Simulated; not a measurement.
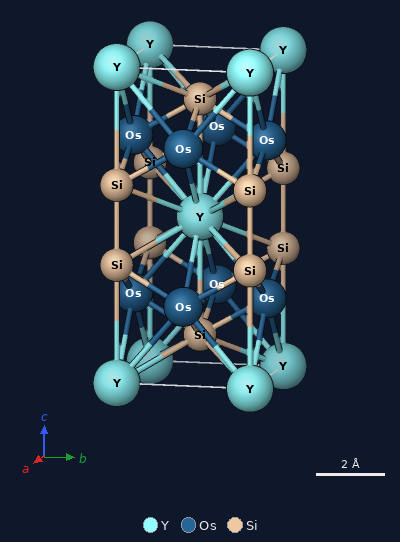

Fig. 1: The structure as given in the input (ball-and-stick view of the cell 2 times as large as that of the calculation, set on its symmetry axes, seen slightly off an axis). An atom can appear more than once, as a periodic image.

# Run report: YOs2Si2, single-point calculation

YOs2Si2 (I4/mmm, 5 atoms in the cell), computed with DFT PBE, spin-orbit coupling, plane waves, PAW.

It belongs to a series of runs on one base structure; here: volume × 0.96, atoms carried along. Figures and captions count atoms from 1; the log counts them from 0 in places.

What the program printed:
```
band count auto-derived: 78 (N_el = 51.0; filled up to band 51; 62 without output.topological_invariants, output.pair_interaction, output.eigenstates.de_dk, output.active_space.bands or, under a hybrid functional, output.transmission)
Engine: dft, aarch64-unknown-linux-gnu
Pseudopotentials: kind: paw_fr
Pseudopotential: Y, paw_fr, valence charge 11, recommended cutoff 420 eV (normal), Y.paw#standard-fr
Pseudopotential: Os, paw_fr, valence charge 16, recommended cutoff 420 eV (normal), Os.paw#standard-fr
Pseudopotential: Si, paw_fr, valence charge 4, recommended cutoff 420 eV (normal), Si.paw#standard-fr
Functional definition: PBE
  parameter kappa = 0.804
  parameter beta = 0.06672455060314922
  exchange = pbe_x(kappa = kappa, mu = beta*pi^2/3)
  correlation = pbe_c(beta = beta)
non-collinear run that drives no moment, with spin-orbit: no starting moment large enough to seed its density (crystal.atoms[].spin), no starting occupations that ask for one, no magnetisation constraint and no magnetic field, so the semilocal B_xc is pinned to zero
Crystal: 5 atoms, lattice volume = 79.549 Å³
Basis set: ecut = 420 eV, 1571 PW (Γ), exchange–correlation on 80×80×80 points (8 copies of the dense FFT grid, shifted against one another)
Bands: 78, of which v1, the nominal top of the filled ones, is band 51 counted from 1 (50 counted from 0)
Symmetry: 16 space group operations + 16 with time reversal
Magnetic group: BNS 139.532 (UNI 1192), of the structure as read, at distance tolerance 4.3e-5 Å
k-points: 30 of 216
Projection manifold: j_resolved (fully-relativistic pseudo-atomic orbitals)
Non-local potential: Y, projectors of the file, l = 0: 3, l = 1: 4, l = 2: 4, l = 3: 2
Non-local potential: Os, projectors of the file, l = 0: 3, l = 1: 4, l = 2: 4, l = 3: 2
Non-local potential: Si, projectors of the file, l = 0: 2, l = 1: 4, l = 2: 4
PAW form: soft (Blöchl's): semilocal exchange-correlation on the pseudo side does not see the compensation charge
PAW one-centre angular grid: Y, 590 points (default); XC on 64 Gauss nodes
PAW one-centre angular grid: Os, 590 points (default); XC on 64 Gauss nodes
PAW one-centre angular grid: Si, 110 points (default); XC on 64 Gauss nodes
Initial density: superposition of atomic densities (chi_scale 0.1, normalization cell, long waves kept (reshape's long-wave potential 0.00 eV rms))
Initial wavefunctions: pseudopotential atomic-orbital guess
Functional: x = pbe(κ = 0.804, μ = 0.2195149727645171), c = pbe(β = 0.06672455060314922)
SCF iter   1: F=—  HF=-27953.109168 eV  |F-HF|=—  |Δ(HF+E_count)|=         —  Δρ=7.08e-2  dr2=5.88e0  dr2_m=0.00e0 (ungated)  ethr=3.10e-3  |M|=0.00e0 ∫|m|=0.00e0 μB  |m|>n=0.0e0 m-floor=0.0e0 τ_xc=0.0e0  β_m=0.30  ⟨swp⟩=5.1  Hψ=4948  notcnv=0  defer=208
preconditioner: auto → Kerker (q_TF=auto, 2.533 Å⁻¹)  [metal: Δε(μ)=0.005 eV  Ē_g=11.344 eV  σ=0.050 eV  W_gap=0.05  n_scr=22 (ndim 8)  ℏωp=23.2 eV  f_vac=0.000  D(μ)=3.56/eV (n_scr^D=32)]
spin=Noncollinear: Kerker preconditioning applied to the charge; magnetization (m_x, m_y, m_z) channels mix plain (no charge-response kernel on spin).
SCF iter   2: F=—  HF=-27952.230787 eV  |F-HF|=—  |Δ(HF+E_count)|=   8.78e-1  Δρ=3.85e-2  dr2=1.22e0  dr2_m=0.00e0 (ungated)  ethr=3.10e-3  |M|=0.00e0 ∫|m|=0.00e0 μB  |m|>n=0.0e0 m-floor=0.0e0 τ_xc=0.0e0  β_m=0.44  ⟨swp⟩=2.7  Hψ=1742  notcnv=0  defer=592
SCF iter   3: F=—  HF=-27952.017832 eV  |F-HF|=—  |Δ(HF+E_count)|=   2.13e-1  Δρ=1.42e-2  dr2=1.15e-1  dr2_m=0.00e0 (ungated)  ethr=2.39e-3  |M|=0.00e0 ∫|m|=0.00e0 μB  |m|>n=0.0e0 m-floor=0.0e0 τ_xc=0.0e0  β_m=0.72  ⟨swp⟩=2.0  Hψ=1273  notcnv=0  defer=602
SCF iter   4: F=—  HF=-27952.009377 eV  |F-HF|=—  |Δ(HF+E_count)|=   8.45e-3  Δρ=2.86e-3  dr2=5.17e-3  dr2_m=0.00e0 (ungated)  ethr=2.25e-4  |M|=0.00e0 ∫|m|=0.00e0 μB  |m|>n=0.0e0 m-floor=0.0e0 τ_xc=0.0e0  β_m=0.71  ⟨swp⟩=2.3  Hψ=1593  notcnv=0  defer=632
SCF iter   5: F=—  HF=-27952.008448 eV  |F-HF|=—  |Δ(HF+E_count)|=   9.29e-4  Δρ=1.07e-3  dr2=8.32e-4  dr2_m=0.00e0 (ungated)  ethr=1.01e-5  |M|=0.00e0 ∫|m|=0.00e0 μB  |m|>n=0.0e0 m-floor=0.0e0 τ_xc=0.0e0  β_m=0.85  ⟨swp⟩=2.2  Hψ=1264  notcnv=0  defer=632
SCF iter   6: F=—  HF=-27952.008323 eV  |F-HF|=—  |Δ(HF+E_count)|=   1.25e-4  Δρ=1.46e-4  dr2=2.64e-5  dr2_m=0.00e0 (ungated)  ethr=1.63e-6  |M|=0.00e0 ∫|m|=0.00e0 μB  |m|>n=0.0e0 m-floor=0.0e0 τ_xc=0.0e0  β_m=0.93  ⟨swp⟩=2.2  Hψ=1257  notcnv=0  defer=632
SCF iter   7: F=—  HF=-27952.008273 eV  |F-HF|=—  |Δ(HF+E_count)|=   5.03e-5  Δρ=3.68e-5  dr2=1.87e-6  dr2_m=0.00e0 (ungated)  ethr=5.19e-8  |M|=0.00e0 ∫|m|=0.00e0 μB  |m|>n=0.0e0 m-floor=0.0e0 τ_xc=0.0e0  β_m=0.96  ⟨swp⟩=2.0  Hψ=1216  notcnv=0  defer=632
SCF iter   8: F=-27952.008272 eV  HF=-27952.008272 eV  |F-HF|=2.46e-8  |Δ(HF+E_count)|=   2.23e-7  Δρ=7.13e-6  dr2=5.77e-8  dr2_m=0.00e0 (ungated)  ethr=1.96e-10  |M|=0.00e0 ∫|m|=0.00e0 μB  |m|>n=0.0e0 m-floor=0.0e0 τ_xc=0.0e0  ⟨swp⟩=9.5  Hψ=6378  notcnv=0
Converged-ψ floor refinement (derivative, response, wavefunction or occupation consumer): ⟨swp⟩=6.0  Hψ=8734  notcnv=0
SCF 1 converged in 8 iterations: F = -27952.008272 eV  dr2 = 5.77e-8
  greatest PAW one-centre occupation: 1.000 electrons in one spin orbital (limit 2), on the Os atom at site 2 (counted from 0), in its partial waves of l = 0
```

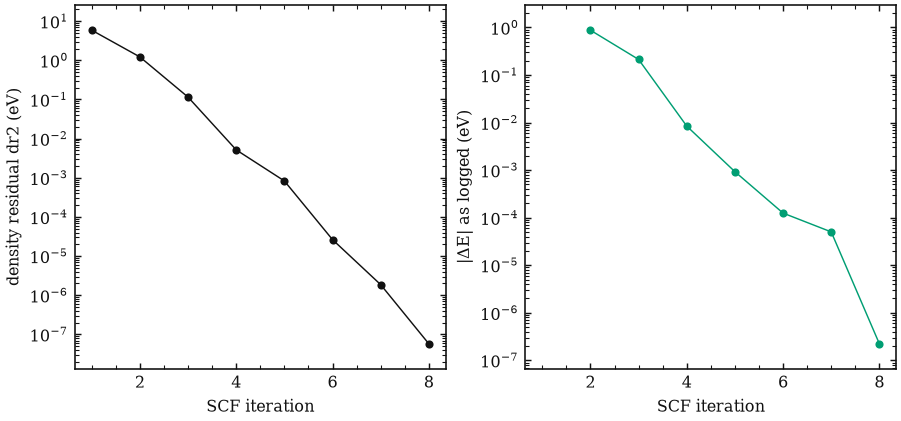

Fig. 2: Convergence of the self-consistent field: density residual dr2 and size of the energy change against the SCF iteration. The residual falls at every step.

```
SCF converged after 8 iterations
Magnetization: |M| = 0.0000 μB,  M = (+0.0000, +0.0000, +0.0000) μB
Absolute magnetization: 0.0000 μB (∫|m|)
  site 0: m = (+0.0000, +0.0000, +0.0000) μB, |m| = 0.0000 μB  (R = 1.29 Å)
  site 1: m = (+0.0000, +0.0000, +0.0000) μB, |m| = 0.0000 μB  (R = 0.97 Å)
  site 2: m = (+0.0000, +0.0000, +0.0000) μB, |m| = 0.0000 μB  (R = 0.97 Å)
  site 3: m = (+0.0000, +0.0000, +0.0000) μB, |m| = 0.0000 μB  (R = 0.97 Å)
  site 4: m = (+0.0000, +0.0000, +0.0000) μB, |m| = 0.0000 μB  (R = 0.97 Å)
Free energy (F): -27952.008272 eV
Harris-Foulkes:  -27952.008272 eV  (|F-HF|=2.46e-8)
Internal energy: -27952.003430 eV  (E = F + TS)
E sigma→0 (E₀):  -27952.005851 eV
Entropy (-TS):   -0.004843 eV (-0.969 meV/atom)
Fermi energy:    16.494573 eV
--- Per-component energies (eV) ---
  E_band       = -369.356954
  E_kinetic    = 1530.391047
  E_local      = -3443.950263  (includes V_loc(G=0)·N_el)
  E_nonlocal   = 81.203366
  E_hartree    = 1403.780926
  E_xc         = -825.493017
  E_vxc        = -872.069106  (∫ρ·V_xc dr)
  E_paw        = -21922.846838  (= ΣΔE_a)
  E_vpaw       = -472.487243  (= ΣTr[D̂ρ^β])
  E_aug_tail   = -0.000052  (compensation charges beyond the density's cutoff)
  E_ewald      = -4775.088598
  E_smearing   = -0.004843  (= −TS)
  E_closure    = 0.000000  (closes the sum)
  Σ components = -27952.008272   (vs F -27952.008272, Δ=0.00e0)
--- Forces (eV/Å), atoms counted from 1 ---
  atom   1  Y     -0.00000000     0.00000000     0.00000000
  atom   2  Os     0.00000000     0.00000000     0.00000000
  atom   3  Os     0.00000000    -0.00000000     0.00000000
  atom   4  Si    -0.00000000    -0.00000000     0.45690201
  atom   5  Si    -0.00000000    -0.00000000    -0.45690201
  max |Σ_I F_I| component: 5.90e-17 eV/Å
--- Stress (GPa, compression-positive) ---
       12.312555       0.000000       0.000000
        0.000000      12.312555       0.000000
        0.000000       0.000000      11.578090
  P = ⅓ Tr σ = 12.0677 GPa (120.677 kbar)
--- Band table (eV; the first three rows and the last of 30) ---
  k-point 0: bands = ["-68.7258", "-68.7258", "-68.6969", "-68.6969", "-37.2624", "-37.2624", "-37.1706", "-37.1706", "-25.5519", "-25.5519", "-25.3444", "-25.3444", "-25.0884", "-25.0884", "-25.0293", "-25.0293", "-24.9819", "-24.9819", "-6.5809", "-6.5809", "-5.1710", "-5.1710", "-5.1341", "-5.1341", "5.0275", "5.0275", "8.4085", "8.4085", "9.9315", "9.9315", "11.8147", "11.8147", "11.8839", "11.8839", "11.9762", "11.9762", "14.0785", "14.0785", "14.3599", "14.3599", "14.6174", "14.6174", "15.3384", "15.3384", "15.5822", "15.5822", "15.8955", "15.8955", "16.2121", "16.2121", "16.2600", "16.2600", "17.0582", "17.0582", "18.9901", "18.9901", "19.6324", "19.6324", "19.8260", "19.8260", "19.9847", "19.9847", "20.6424", "20.6424", "21.6776", "21.6776", "22.1967", "22.1967", "22.8791", "22.8791", "23.1636", "23.1636", "25.0426", "25.0426", "25.9141", "25.9141", "26.0353", "26.0353"]
  k-point 1: bands = ["-68.7222", "-68.7222", "-68.7005", "-68.7005", "-37.2512", "-37.2512", "-37.1824", "-37.1824", "-25.5520", "-25.5520", "-25.3069", "-25.3069", "-25.0773", "-25.0773", "-25.0652", "-25.0652", "-25.0001", "-25.0001", "-6.5943", "-6.5943", "-5.1989", "-5.1989", "-5.1413", "-5.1413", "5.5778", "5.5778", "8.6647", "8.6647", "10.2765", "10.2765", "11.3156", "11.3156", "12.2495", "12.2495", "12.4078", "12.4078", "12.9743", "12.9743", "13.2898", "13.2898", "15.0342", "15.0342", "15.3183", "15.3183", "15.5987", "15.5987", "15.6814", "15.6814", "15.9137", "15.9137", "16.1756", "16.1756", "16.4690", "16.4690", "17.9803", "17.9803", "19.1592", "19.1592", "20.2775", "20.2775", "20.7551", "20.7551", "21.8495", "21.8495", "22.1076", "22.1076", "22.2822", "22.2822", "23.1488", "23.1488", "23.9799", "23.9799", "24.5981", "24.5981", "24.9171", "24.9171", "25.1453", "25.1453"]
  k-point 2: bands = ["-68.7149", "-68.7149", "-68.7077", "-68.7077", "-37.2292", "-37.2292", "-37.2062", "-37.2062", "-25.5544", "-25.5544", "-25.2645", "-25.2645", "-25.1844", "-25.1844", "-25.0194", "-25.0194", "-24.9834", "-24.9834", "-6.6189", "-6.6189", "-5.2474", "-5.2474", "-5.1532", "-5.1532", "6.6831", "6.6831", "9.1049", "9.1049", "9.9442", "9.9442", "10.9072", "10.9072", "12.2098", "12.2098", "12.8425", "12.8425", "13.0284", "13.0284", "13.1680", "13.1680", "14.3268", "14.3268", "14.5781", "14.5781", "15.2117", "15.2117", "15.3400", "15.3400", "15.5643", "15.5643", "16.0640", "16.0640", "16.2672", "16.2672", "18.4292", "18.4292", "19.3528", "19.3528", "20.3645", "20.3645", "21.0579", "21.0579", "21.4175", "21.4175", "22.1448", "22.1448", "22.3634", "22.3634", "22.9344", "22.9344", "23.2014", "23.2014", "25.0382", "25.0382", "25.2273", "25.2273", "26.7787", "26.7787"]
  k-point 29: bands = ["-68.7258", "-68.7258", "-68.6969", "-68.6969", "-37.2623", "-37.2623", "-37.1707", "-37.1707", "-25.5746", "-25.5746", "-25.3446", "-25.3446", "-25.0880", "-25.0880", "-25.0043", "-25.0043", "-24.9818", "-24.9818", "-6.5860", "-6.5860", "-5.1664", "-5.1664", "-5.1609", "-5.1609", "6.3196", "6.3196", "6.6734", "6.6734", "10.2826", "10.2826", "11.7535", "11.7535", "11.9605", "11.9605", "11.9829", "11.9829", "13.2084", "13.2084", "13.5035", "13.5035", "13.8269", "13.8269", "14.0943", "14.0943", "16.7013", "16.7013", "17.0492", "17.0492", "17.2012", "17.2012", "17.3232", "17.3232", "18.9728", "18.9728", "19.0159", "19.0159", "19.6794", "19.6794", "20.2519", "20.2519", "20.6516", "20.6516", "20.8131", "20.8131", "21.3793", "21.3793", "21.6158", "21.6158", "22.4601", "22.4601", "23.5125", "23.5125", "23.5543", "23.5543", "23.6102", "23.6102", "23.9805", "23.9805"]
--- Löwdin populations: 5 sites ---
  site symbol       q [e]
     0      Y     10.6492
     1     Os     15.7805
     2     Os     15.7805
     3     Si      4.1542
     4     Si      4.1542
  spilling = 0.009443 (of n_electrons = 51.000000)
--- Topological invariants of the lowest 51 bands, as many as the electrons (of this functional, at the state reached) ---
  no Z2 indices: the filled and the empty bands touch
  bands 51 and 52 are not found separated in these cells of the mesh, within one of each symmetry-equivalent set of those that the search began with, neighbours on one line: 63
    smallest gap kept 0 eV, known to 1.1e-3 eV, at k = (0.3333, 0.5000, 0.3333) in reciprocal vectors, cells: 63
  smallest direct gap kept (no minimum is searched for): 0 eV, known to 1.1e-3 eV, at k = (0.0000, 0.0000, 0.0000) in reciprocal vectors
  plane       ν
  k1 = 0      –   in a cell that reaches it, or an image of one, bands 51 and 52 touch: smallest gap kept 0 eV, known to 1.1e-3 eV, at k = (0.0000, 0.0000, 0.0000) in reciprocal vectors
  k1 = 1/2    –   in a cell that reaches it, or an image of one, bands 51 and 52 touch: smallest gap kept 0 eV, known to 1.1e-3 eV, at k = (0.0000, 0.5000, 0.0000) in reciprocal vectors
  k2 = 0      –   in a cell that reaches it, or an image of one, bands 51 and 52 touch: smallest gap kept 0 eV, known to 1.1e-3 eV, at k = (0.0000, 0.0000, 0.0000) in reciprocal vectors
  k2 = 1/2    –   in a cell that reaches it, or an image of one, bands 51 and 52 touch: smallest gap kept 0 eV, known to 1.1e-3 eV, at k = (0.0000, 0.5000, 0.0000) in reciprocal vectors
  k3 = 0      –   in a cell that reaches it, or an image of one, bands 51 and 52 touch: smallest gap kept 0 eV, known to 1.1e-3 eV, at k = (0.0000, 0.0000, 0.0000) in reciprocal vectors
  k3 = 1/2    –   in a cell that reaches it, or an image of one, bands 51 and 52 touch: smallest gap kept 0 eV, known to 1.1e-3 eV, at k = (0.0000, 0.0000, 0.5000) in reciprocal vectors
```

File populations.tsv:
```
# site	symbol	l	j	q
# orbitals = lowdin
# n_electrons = 51.000000
# spilling = 0.009443
0	Y	0_4S	0.5	1.969924
0	Y	0_5S	0.5	0.477443
0	Y	1_4P	0.5	1.996072
0	Y	1_4P	1.5	3.989659
0	Y	2_4D	1.5	0.921482
0	Y	2_4D	2.5	1.294586
1	Os	0_5S	0.5	1.965099
1	Os	0_6S	0.5	0.602483
1	Os	1_5P	0.5	1.995631
1	Os	1_5P	1.5	3.984212
1	Os	2_5D	1.5	3.086445
1	Os	2_5D	2.5	4.146583
2	Os	0_5S	0.5	1.965099
2	Os	0_6S	0.5	0.602483
2	Os	1_5P	0.5	1.995631
2	Os	1_5P	1.5	3.984212
2	Os	2_5D	1.5	3.086445
2	Os	2_5D	2.5	4.146583
3	Si	0_3S	0.5	1.195728
3	Si	1_3P	0.5	0.988394
3	Si	1_3P	1.5	1.970049
4	Si	0_3S	0.5	1.195728
4	Si	1_3P	0.5	0.988394
4	Si	1_3P	1.5	1.970049
```

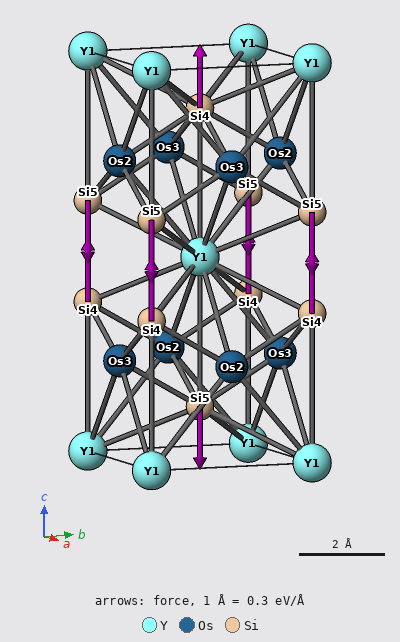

Fig. 3: Forces on the atoms as pink arrows (ball-and-stick view of the cell 2 times as large as that of the calculation, set on its symmetry axes, seen slightly off an axis; atoms are numbered from 1 in the order of the input). The largest act on Si4, Si5 (0.46 eV/Å). The geometry is not a stationary point of this energy.

The run was set up as follows.

Input:
```yaml
crystal:
  lattice:
    - [-2.0428604052, 2.0428604052, 4.7654043114]
    - [2.0428604052, -2.0428604052, 4.7654043114]
    - [2.0428604052, 2.0428604052, -4.7654043114]
  atoms:
    - { symbol: "Y", position: [0.0, 0.0, 0.0] }
    - { symbol: Os, position: [0.75, 0.25, 0.5] }
    - { symbol: Os, position: [0.25, 0.75, 0.5] }
    - { symbol: Si, position: [0.3734336, 0.3734336, 0.0] }
    - { symbol: Si, position: [0.6265664, 0.6265664, 0.0] }
basis:
  ecutwfc: 420
  ecutrho_ratio: 4
kpoints:
  mp_grid: { grid: [6, 6, 6] }
hamiltonian:
  xc: pbe
scf:
  occupations: { method: gaussian, width: 0.05 }
output:
  forces: true
  stress: true
  eigenvalues: true
  populations: true
  topological_invariants: true
magnetization:
  noncollinear: true
  spin_orbit: true
```

Launched with:
```bash
dft run input.yaml --threads 8 --pin off --max-ram 15360MiB --backend cpu --events-out ev --progress --plain --runs-dir out
```

Summary:

| quantity | value |
| --- | --- |
| outcome | converged |
| space group (tolerance 0.01 Å) | I4/mmm (139) |
| electrons treated | 51 |
| free energy | −27952.0083 eV |
| Fermi energy | 16.495 eV |
| gap on the k-point mesh | none (metallic) |
| net moment of the cell | 0.00 μB |
| integrated absolute moment | 0.00 μB |
| pressure | 12.07 GPa |
| largest force (length of the vector) | 0.457 eV/Å |
| hardware | 8 threads of Arm Neoverse V1, 24 GiB of memory available, shared host |
| wall time | 9.6 s (CPU time 69 s) |
| peak memory | 1.2 GiB |

Remarks:

The cell is under a pressure of 12.1 GPa at this level, so it is not at its equilibrium volume.
